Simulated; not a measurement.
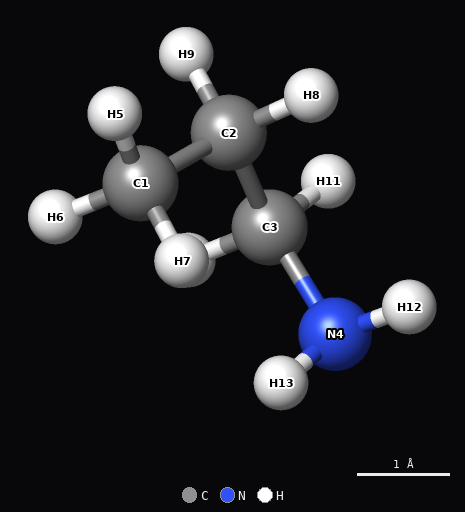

This is the input geometry for a relaxation of C3H9N. The picture is a ball-and-stick view, seen from a free direction.

The start comes from PBE-D4/def2-SVP.

The calculation used an electronic-structure code, RKS PBE0-D4/def2-TZVP.

The input:
```yaml
crystal:
  periodic: [false, false, false]
  atoms:
    - {symbol: C, position_ang: [-1.386749, 0.223309, 0.507263]}
    - {symbol: C, position_ang: [-0.295326, -0.794788, 0.174410]}
    - {symbol: C, position_ang: [1.114315, -0.182210, 0.061569]}
    - {symbol: N, position_ang: [1.316421, 0.833168, -0.968663]}
    - {symbol: H, position_ang: [-2.389882, -0.245283, 0.556370]}
    - {symbol: H, position_ang: [-1.197179, 0.713531, 1.485874]}
    - {symbol: H, position_ang: [-1.436947, 1.023982, -0.260842]}
    - {symbol: H, position_ang: [-0.539689, -1.306038, -0.785053]}
    - {symbol: H, position_ang: [-0.277553, -1.595144, 0.947246]}
    - {symbol: H, position_ang: [1.394372, 0.266347, 1.041722]}
    - {symbol: H, position_ang: [1.847706, -1.000251, -0.112343]}
    - {symbol: H, position_ang: [1.031514, 0.461058, -1.885083]}
    - {symbol: H, position_ang: [0.704395, 1.641218, -0.797371]}
basis:
  gaussian: {orbitals: def2-TZVP}
hamiltonian: {xc: pbe0, dispersion: d4}
relax: {f_tol: 0.005, max_steps: 150}
```

> Where does the relaxation end?

The largest move after the best rigid fit is that of H5, 0.045 Å. Largest moves by element: H 0.045 Å, N 0.018 Å, C 0.016 Å. Some distances before and after: C2–H8 1.114 → 1.097 Å, C1–H5 1.108 → 1.092 Å, N4–H12 1.029 → 1.013 Å, C2–C3 1.541 → 1.526 Å. Over 4 accepted moves (5 points after the start) the energy falls by 5.00 kJ/mol. Largest force component: 0.65 eV/Å at the start, 0.0015 eV/Å at the end. The line search rejected the trial step at point 3 of the run, counted from 0. The run took about 60 core-seconds on a shared host.

Step by step:

```csv
step,"E − E(0), kJ/mol","largest force component, eV/Å",note
0,0.00,0.6486,
1,-4.47,0.2561,
2,-4.96,0.0637,
3,-4.86,0.1153,rejected
4,-4.99,0.0174,
5,-5.00,0.0015,
```

The structure at the end:

```xyz
13

C    -1.3779    0.2217    0.5097
C    -0.2983   -0.7887    0.1630
C     1.0991   -0.1823    0.0676
N     1.3040    0.8225   -0.9615
H    -2.3590   -0.2515    0.5881
H    -1.1672    0.7093    1.4665
H    -1.4569    1.0032   -0.2510
H    -0.5397   -1.2776   -0.7889
H    -0.2826   -1.5827    0.9186
H     1.3617    0.2703    1.0307
H     1.8268   -0.9831   -0.0980
H     1.0662    0.4514   -1.8738
H     0.7091    1.6264   -0.8058
```

Hardware: 4 threads of Arm Neoverse V2. The machine was shared, and the program was a development build.
